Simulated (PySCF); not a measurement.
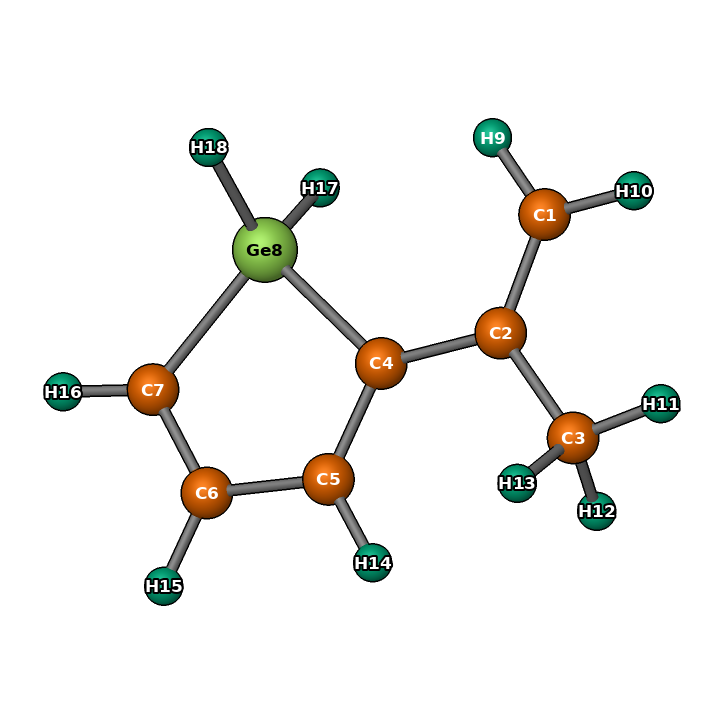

The questions are on Hirshfeld charges. The geometry was computed by an optimisation with PBE0-D3(BJ)/def2-SVP. No frequency run is at hand to confirm it as a minimum. Method: PBE0/pcSseg-1 in chloroform (IEF-PCM) (PySCF 2.14.0).

List the Hirshfeld charges.

| atom | value (e) |
| --- | --- |
| C1 | −0.11 |
| C2 | 0.00 |
| C3 | −0.12 |
| C4 | −0.09 |
| C5 | −0.06 |
| C6 | −0.05 |
| C7 | −0.15 |
| Ge8 | 0.32 |
| H9 | 0.04 |
| H10 | 0.05 |
| H11 | 0.05 |
| H12 | 0.05 |
| H13 | 0.05 |
| H14 | 0.05 |
| H15 | 0.05 |
| H16 | 0.05 |
| H17 | −0.06 |
| H18 | −0.06 |

The PBE0/pcSseg-1 NMR shielding run behind this (18 atoms in its input) took 1.8 min on one thread (processor not recorded).
